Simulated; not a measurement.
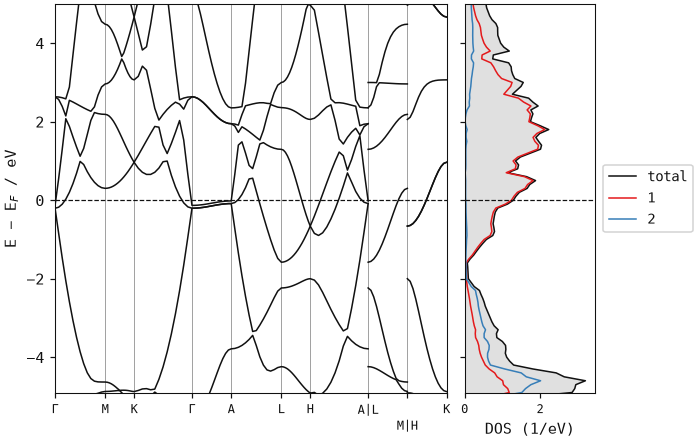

Band structure and density of states. Energies are counted from the Fermi level. The partial curves are projected on Löwdin-orthogonalised atomic shells.

The material is ZrH$_{3}$, space group P6/mmm, 4 atoms in the cell.

DFT PBE, scalar-relativistic, plane waves, PAW, no spin polarisation, 18×18×12 k mesh, 420 eV cutoff, Gaussian smearing of 0.1 eV.

### Assign each number in the legend. The candidates: H 1s, Zr 4d.

1 is Zr 4d; 2 is H 1s.

### Metal, semiconductor or insulator?

A metal: 2 bands cross the Fermi level along this path.

The structure is an invented one, so it need not be a known or stable phase.

Cost: the PBE single point behind this (4 atoms in its input) took 36 s of wall time on one thread of AMD EPYC 7B13 (Zen 3), with a peak memory of 0.51 GiB. The host was shared, so the time is rough. The program was a development build.
